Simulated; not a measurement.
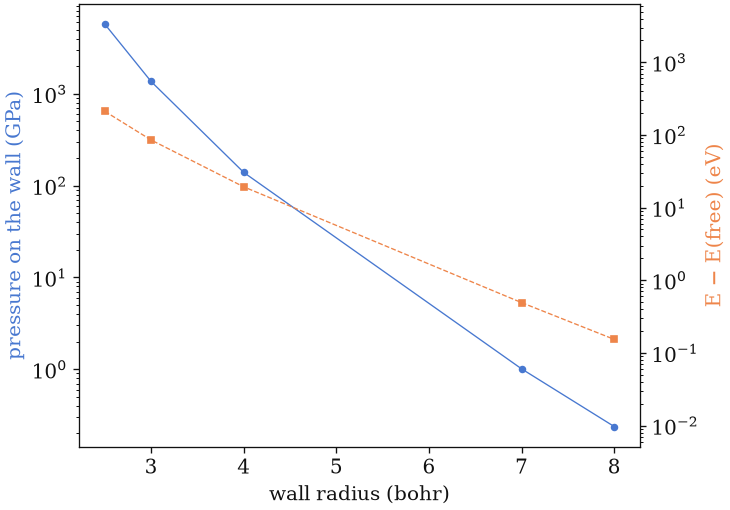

Atomic dubnium (Db) in the configuration [Rn] 5f14 6d3 7s2. It is put inside a hard spherical wall of varying radius. The calculation used the in-house radial solver at this level: scalar-relativistic Kohn-Sham, LDA (Slater exchange, VWN5 correlation), spin-unpolarised, spherical densities, finite nucleus. The plot shows the pressure on the wall (left axis) and the energy above the free species (right axis).

Question: How do pressure and energy grow as the wall closes in?

Answer: The pressure grows from 0.24 GPa at 8 bohr through 140 GPa at 4 bohr to 5700 GPa at 2.5 bohr, and the energy above the free species from 0.153 eV through 19.3 eV to 211.4 eV. The pressure is −dE/dV with V = 4πR³/3.

Run times: 7 timed runs behind this took 0.17 to 0.21 s of wall time each (median 0.19 s), on one thread (processor not recorded).
